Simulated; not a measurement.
# Electron scattering at the Σ5 (210) boundary in fcc Al with Zr (substitutional), part 2 of 2

Wanted: what the Σ5 (210) boundary in fcc Al with Zr (substitutional) costs an interconnect.

unnamed code; plane-wave DFT, PBE, PAW files; relaxation of a bicrystal slab with its lowest layers held; PAW set soft_1 (the session's first sound run).

So far. Step 2 (Relaxing the bicrystal): The largest force component on a free atom ends at 0.014 eV/Å, under the tolerance of 0.03, after 22 steps.

## Step 3: Transmission across the boundary

This step: plane-wave DFT, PBE, PAW files; ballistic transport by layer matching (Landauer), zero bias; boundary relaxed in a short slab, bulk layers laid on; PAW set soft_1.

System of this step: Σ5 (210) boundary in fcc Al with Zr (substitutional). The cell holds 47 atoms: 46 Al and 1 Zr. Its edges and angles: a = 4.958 Å, b = 4.048 Å, c = 50.223 Å, α = 90.0°, β = 90.0°, γ = 65.9°. It derives from Al. Regions: lower grain, 19 atoms (19 Al); boundary, 13 atoms (12 Al and 1 Zr); upper grain, 15 atoms (15 Al). Vacuum lies along c.

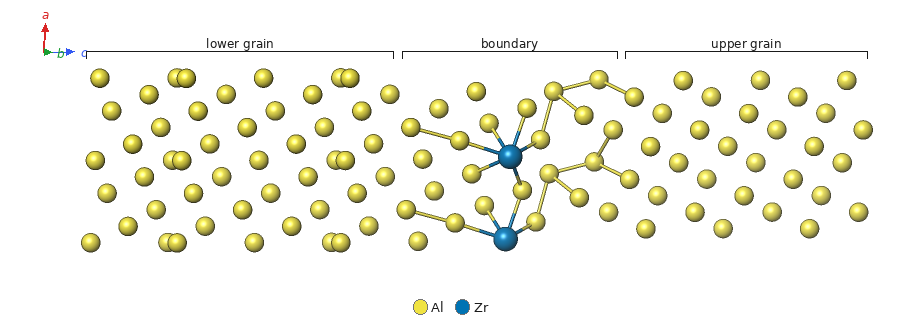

The cell of this step (aluminium yellow, zirconium blue). Bonds to atoms that aren't drawn are left out. 2×1×1 cells are drawn. Some periodic images of atoms are drawn too.

Input file input.yaml:

```yaml
crystal:
  lattice:
    - [4.957730497, 0.0, 0.0]
    - [1.6525768323, 3.6952741352, 0.0]
    - [0.0, 0.0, 50.2226180278]
  atoms:
    - { symbol: Al, position: [-15.0, 7.5000000002, 0.07964539] }
    - { symbol: Al, position: [-14.4, 7.2000000002, 0.0976682181] }
    - { symbol: Al, position: [-13.8, 6.9000000002, 0.1156910461] }
    - { symbol: Al, position: [-13.2, 6.6000000002, 0.1337138742] }
    - { symbol: Al, position: [-12.6, 6.3000000002, 0.1517367022] }
    - { symbol: Al, position: [-12.0, 6.0000000002, 0.1697595303] }
    - { symbol: Al, position: [-11.4, 5.7000000001, 0.1877823583] }
    - { symbol: Al, position: [-10.8, 5.4000000001, 0.2058051864] }
    - { symbol: Al, position: [-10.2, 5.1000000001, 0.2238280144] }
    - { symbol: Al, position: [-9.6, 4.8000000001, 0.2418508425] }
    - { symbol: Al, position: [-9.0, 4.5000000001, 0.2598736705] }
    - { symbol: Al, position: [-8.4, 4.2000000001, 0.2778964986] }
    - { symbol: Al, position: [-7.8, 3.9000000001, 0.2959193266] }
    - { symbol: Al, position: [-7.2, 3.6000000001, 0.3139421547] }
    - { symbol: Al, position: [-6.6, 3.3000000001, 0.3319649828] }
    - { symbol: Al, position: [-6.0, 3.0, 0.3499878108] }
    - { symbol: Al, position: [-5.4, 2.7, 0.3680106389] }
    - { symbol: Al, position: [-4.8, 2.4, 0.3860334669] }
    - { symbol: Al, position: [-4.2, 2.1, 0.404056295] }
    - { symbol: Al, position: [0.4, 0.8, 0.422079123] }
    - { symbol: Al, position: [1.0144786687, 0.4927606656, 0.4402684816] }
    - { symbol: Al, position: [0.6252138811, 0.1873930595, 0.4580919607] }
    - { symbol: Al, position: [0.2397172245, 0.8801413878, 0.4759141481] }
    - { symbol: Al, position: [0.8350436232, 0.5824781884, 0.4942568573] }
    - { symbol: Al, position: [0.4479386968, 0.2760306516, 0.5132577004] }
    - { symbol: Zr, position: [0.0436817308, -0.0218408654, 0.5314918324] }
    - { symbol: Al, position: [0.6337979246, 0.6831010377, 0.5500404027] }
    - { symbol: Al, position: [-0.1654705712, 1.0827352856, 0.5845729011] }
    - { symbol: Al, position: [0.2491162427, 0.3754418786, 0.5699526301] }
    - { symbol: Al, position: [0.5447682548, 0.7276158726, 0.6127209441] }
    - { symbol: Al, position: [-0.0239726228, 1.0119863114, 0.6343515708] }
    - { symbol: Al, position: [0.3664444195, 0.3167777903, 0.6500121892] }
    - { symbol: Al, position: [-5.2335555805, 2.6167777903, 0.6680350172] }
    - { symbol: Al, position: [-5.8335555805, 2.9167777903, 0.6860578453] }
    - { symbol: Al, position: [-6.4335555805, 3.2167777903, 0.7040806734] }
    - { symbol: Al, position: [-7.0335555805, 3.5167777903, 0.7221035014] }
    - { symbol: Al, position: [-7.6335555805, 3.8167777903, 0.7401263295] }
    - { symbol: Al, position: [-8.2335555805, 4.1167777903, 0.7581491575] }
    - { symbol: Al, position: [-8.8335555805, 4.4167777903, 0.7761719856] }
    - { symbol: Al, position: [-9.4335555805, 4.7167777903, 0.7941948136] }
    - { symbol: Al, position: [-10.0335555805, 5.0167777904, 0.8122176417] }
    - { symbol: Al, position: [-10.6335555805, 5.3167777904, 0.8302404697] }
    - { symbol: Al, position: [-11.2335555805, 5.6167777904, 0.8482632978] }
    - { symbol: Al, position: [-11.8335555805, 5.9167777904, 0.8662861258] }
    - { symbol: Al, position: [-12.4335555805, 6.2167777904, 0.8843089539] }
    - { symbol: Al, position: [-13.0335555805, 6.5167777904, 0.9023317819] }
    - { symbol: Al, position: [-13.6335555805, 6.8167777904, 0.92035461] }
kpoints:
  mp_grid: { grid: [7, 7, 1] }
hamiltonian:
  xc: pbe
  pseudopotentials: { kind: paw, paw: { folder: soft_1 } }
scf:
  occupations: { method: fermi_dirac, width: 0.1 }
output:
  transmission:
    leads: [[10, 11], [38, 39]]
    kmesh: [18, 18]
    e_range: [-0.1, 0.1]
    de: 0.05
  write_potential: true
  write_density: true
  volumetric_format: npy
  elf: true
```

Launch:

```console
$ dft run input.yaml --threads 4 --pin off --max-ram 15360MiB --backend cpu --events-out ev --progress --plain --runs-dir out
```

Numbers of over 12 decimals in the logs are rounded to 6 here.

Output:

```text
[...]
Crystal: 47 atoms, lattice volume = 920.087 Å³
Basis set: ecut = 420 eV, 18031 PW (Γ)
Bands: 122, of which v1, the nominal top of the filled ones, is band 75 counted from 1 (74 counted from 0)
Symmetry: 2 space group operations
[...]
k-points: 16 of 49 (time reversal used)
[...]
SCF iter   1: F=—  HF=-28912.496457 eV  |F-HF|=—  |Δ(HF+E_count)|=         —  Δρ=2.56e-2  dr2=2.05e2  ethr=3.10e-3  ⟨swp⟩=7.9  Hψ=10577  notcnv=0  defer=93
[...]
SCF iter   9: F=-28907.669898 eV  HF=-28907.669898 eV  |F-HF|=1.58e-8  |Δ(HF+E_count)|=   8.73e-8  Δρ=8.93e-7  dr2=2.46e-8  ethr=6.67e-11  ⟨swp⟩=22.2  Hψ=10432  notcnv=0
SCF 1 converged in 9 iterations: F = -28907.669898 eV  dr2 = 2.46e-8
[...]
transmission: 360 of 3549 steps passed
transmission: 718 of 3549 steps passed
[...]
transmission: 3549 of 3549 steps passed
WARN: The output density's exchange-correlation potential varies sharply where the density is thin. Do not read a vacuum level from v_tot or v_xc, or from such a field of the output density. On a cell that repeats whose density bears no net charge and no dipole along the vacuum's axis use v_es (v_loc + v_h of the components); under efield.dipole_correction with no amplitude use v_es + v_field, which holds any externa [...]
SCF converged after 9 iterations
Free energy (F): -28907.669898 eV
[...]
Internal energy: -28907.026156 eV  (E = F + TS)
E sigma→0 (E₀):  -28907.348027 eV
Entropy (-TS):   -0.643742 eV (-13.697 meV/atom)
Fermi energy:    6.266210 eV
[...]
--- Band table (eV; the first three rows and the last of 16) ---
  k-point 0: bands = [... 71 lower, 6.1116, 6.1869, 6.3488, 6.4781, 6.4964, 6.5058, 6.5366, 6.5725, ... 43 higher]
  k-point 1: bands = [... 71 lower, 5.5569, 5.5836, 5.6501, 5.8050, 5.9168, 5.9537, 6.0578, 6.0976, ... 43 higher]
  k-point 2: bands = [... 71 lower, 5.3262, 5.4637, 5.5794, 5.6416, 5.6645, 5.8033, 5.8879, 6.1189, ... 43 higher]
  k-point 15: bands = [... 71 lower, 7.0371, 7.1589, 7.2165, 7.2612, 7.4619, 7.4806, 7.5391, 7.7245, ... 43 higher]
--- Transmission ---
  basis      : 161 plane waves across, 39 finite elements along
  points     : 91, standing for a mesh of 18 x 18
  energies   : 5 from -0.100000 to 0.100000 eV about the Fermi level, 0.050000 eV apart; the leads are filled to 0.000000 eV, and channels, transmission and decay are at 0.000000 eV
  crystal 0  : Al3, at the sites [10, 11], period 2.7155 Å, over 18.10 Å; its Hamiltonian steps by up to 31.6 meV: too much for a lead, lay more layers or, if its atoms are ordered, name the step of that order
    offset         : up to 0.0000 Å between an atom of the period and one for which it stands
    channels       : 3.564815e0 a spin
    conductance    : none, the energies end too early or step too widely for 300 K: set another output.transmission.e_range or a lower de, or, where they end at an eighth of basis.ecutwfc, a higher one
[...]
channels       : 3.552469e0 a spin
[...]
junction   : crystal 0 to crystal 1, 12.84 to 36.96 Å
    transmission   : 1.402931e0 a spin
[...]
```

Wall time 11 min (4 threads of Arm Neoverse N1, shared host); peak memory 3.5 GiB; 40 min of CPU time.

Reading the cycles: dr2 is the Hartree energy of the density residual (eV), the measure of convergence; HF is the Harris–Foulkes estimate of the energy, which meets the free energy F at convergence.

Numbers from this step:

```
free energy                                    : -28907.6699 eV
energy at zero smearing                        : -28907.3480 eV
Fermi energy                                   : 6.266 eV
cell area                                      : 18.32 Å²
transmission per spin nearest the Fermi level  : 1.403
open channels per spin nearest the Fermi level : 3.565
open channels per spin, upper lead             : 3.552
step of the lead's potential                   : 31.6 meV
step of the upper lead's potential             : 58.9 meV
```

Per spin. The transmission, zone mean by energy, zero at the Fermi level:

```
energy (eV)  transmission, zone mean
    -0.1000                     1.37
    -0.0500                     1.38
     0.0000                     1.40
     0.0500                     1.43
     0.1000                     1.46
```

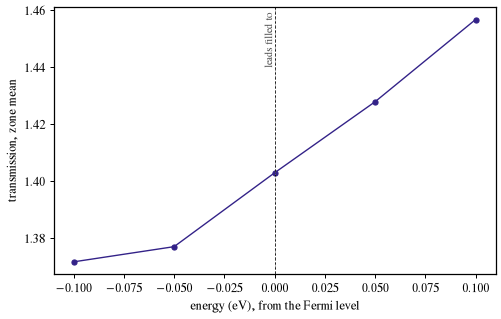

Transmission, zone mean against energy.

Per spin. The open channels, zone mean by energy, zero at the Fermi level:

| energy (eV) | lead | upper lead |
| --- | --- | --- |
| -0.1000 | 3.44 | 3.42 |
| -0.0500 | 3.52 | 3.51 |
| 0.0000 | 3.56 | 3.55 |
| 0.0500 | 3.63 | 3.63 |
| 0.1000 | 3.65 | 3.65 |

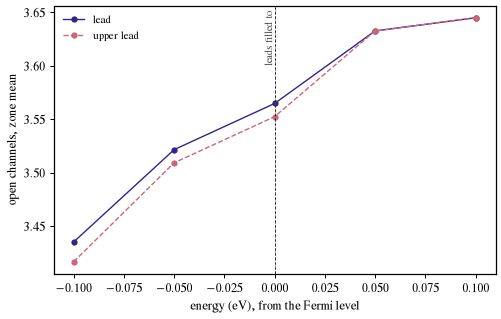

Open channels, zone mean against energy.

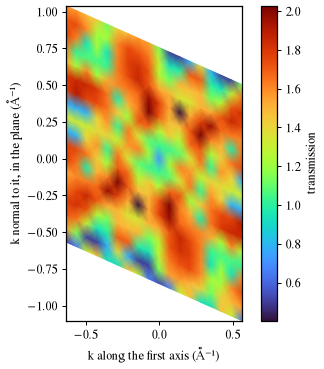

Transmission over k1 and k2. At 0.0000 eV from the Fermi level.

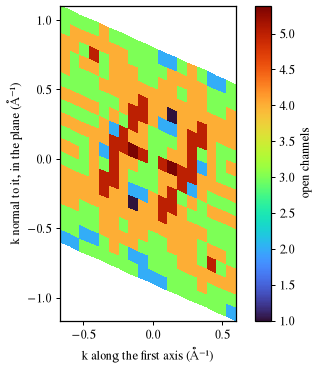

Open channels over k1 and k2. At 0.0000 eV from the Fermi level.

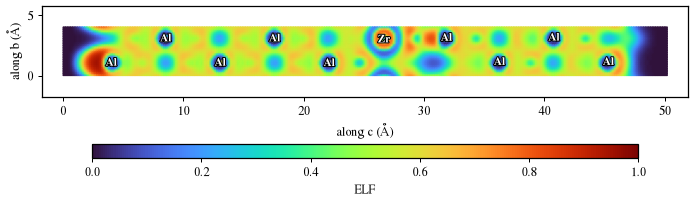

ELF in the cb plane at fractional x = 0.000, with atoms of Al and Zr within 0.2 Å of it. It is the smooth field of the valence electrons, not physical close to the nuclei. The map starts off the cell's origin, so that atoms lie inside it.

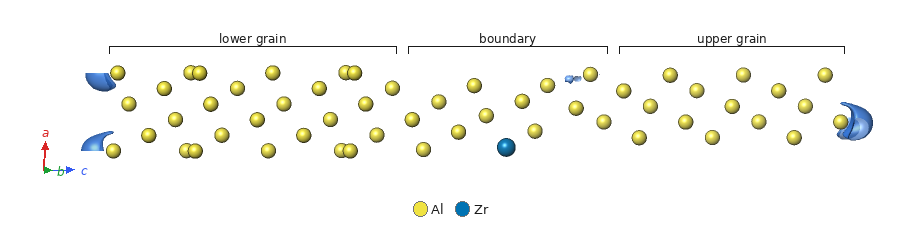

Surface of ELF = 0.85.

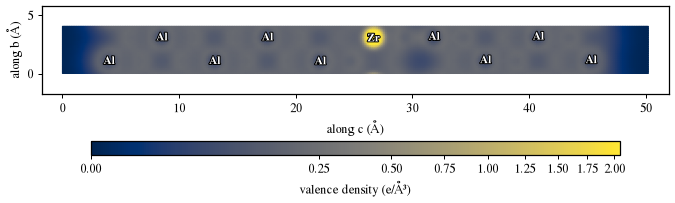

Valence density in the cb plane at fractional x = 0.000, with atoms of Al and Zr within 0.2 Å of it. It is the smooth field of the valence electrons, not physical close to the nuclei. The map starts off the cell's origin, so that atoms lie inside it. The colour scale is stretched toward low values.

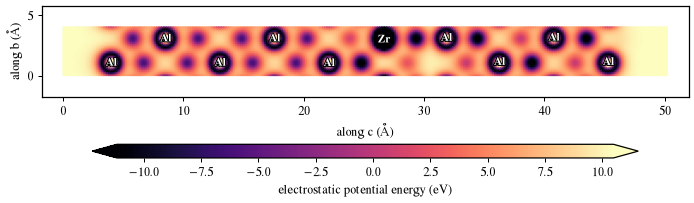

Electrostatic potential energy in the cb plane at fractional x = 0.000, with atoms of Al and Zr within 0.2 Å of it. With pseudopotentials it is smooth inside the atoms' cores, unlike the true potential. The map starts off the cell's origin, so that atoms lie inside it.

Over the solved energies the transmission per spin lies between 1.37 and 1.46, out of 3.56 channels of the lead on average (up to 3.65). The log calls the step of a lead's potential too much.

## Step 4: Specific resistance

This step: plane-wave DFT, PBE, PAW files; ballistic transport by layer matching (Landauer), zero bias; specific resistance of the boundary; PAW set soft_1.

Numbers from this step:

```
area resistance                      : 1.015 fΩ m²
T over the leads' mean channel count : 0.3958
```

Averaged over the energies near the Fermi level, 39.6 % of the channels pass, which makes 1.02 fΩ m².

By hand, with T and the leads' channels N averaged over the energies near the Fermi level: RA = A (h/2e²)(1/T − ½[1/N₁ + 1/N₂]) = 18.32×10⁻²⁰ m² × 12 906 Ω × (1/1.407 − ½[1/3.560 + 1/3.551]) = 1.02 fΩ m².

## Step 5: Results

```json
{
  "specific resistance of the boundary": "1.02 fΩ m²",
  "share of channels that pass": "0.396"
}
```

In words: The boundary has a specific resistance of 1.0 fΩ m². The boundary reflects 60 % of the channels; 1.0 fΩ m² is 10×10⁻¹² Ω·cm². That equals the resistance of 37 nm of bulk Al at 300 K (measured 2.733 µΩ cm, CRC Handbook of Chemistry and Physics, 84th ed., 2003, Electrical Resistivity of Pure Metals). One Zr in 18.3 Å² of boundary is a high coverage. In the relaxation the upper grain slid sideways by about 2.0 Å, so the result belongs to the position that it found, not to the starting one. Each plane of this narrow cell holds one atom, so the solute fills a whole plane. One starting structure was relaxed; another shift or atom count at the boundary may lie lower. A lead's potential steps by up to 59 meV from period to period, which the log calls too much, so longer leads could move the result.

[Logs are printed without paths, hosts, clocks, repeated set-up lines and the standing remarks that a program may print on its own settings, such as how far it seeks lower states.]

[Hosts, paths, dates, database ids (printed as entryN), source tags and the programs' standing remarks are cut or masked in the printed files.]
